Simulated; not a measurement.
# Structure of InGa₃P₄

InGa₃P₄ in the cubic space group P4̄3m, a = 5.567 Å. Cell and atoms were relaxed with r²SCAN.

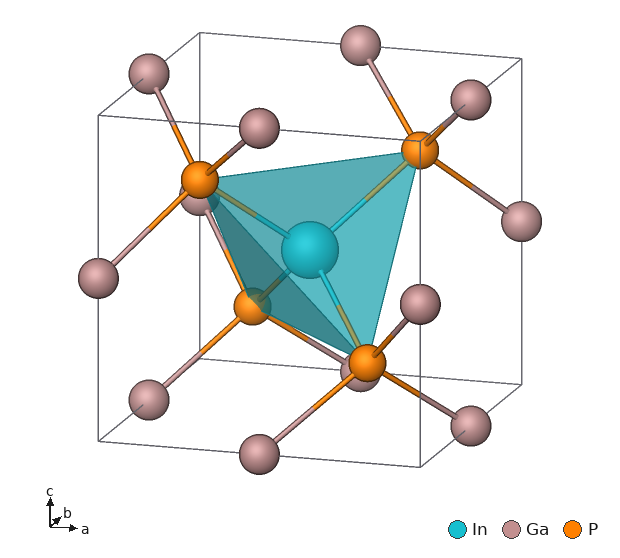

The In atoms sit inside the shaded polyhedra. Thin lines mark the conventional cell.

Around each In lie four P, at the corners of a regular tetrahedron, 2.51 Å away. Each Ga has four P neighbours, 2.38 Å away, at the corners of a tetrahedron. No two InP₄ tetrahedra have an atom in common. The GaP₄ tetrahedra share corners with one another. Each P is bound to three Ga and one In. The bonds link all atoms into one three-dimensional net.

The conventional cell holds 1 formula unit in 172.5 Å³, which makes a density of 4.31 g/cm³. This arrangement was built for the calculation; it isn't taken from a measured crystal.

Run time: 77 s on 4 threads of Intel Xeon at 2.50GHz (Skylake/Cascade Lake), shared host (cell relaxation, r2SCAN, InGa3P4, 8 atoms, k-mesh 4×4×4, cutoff 500 eV).
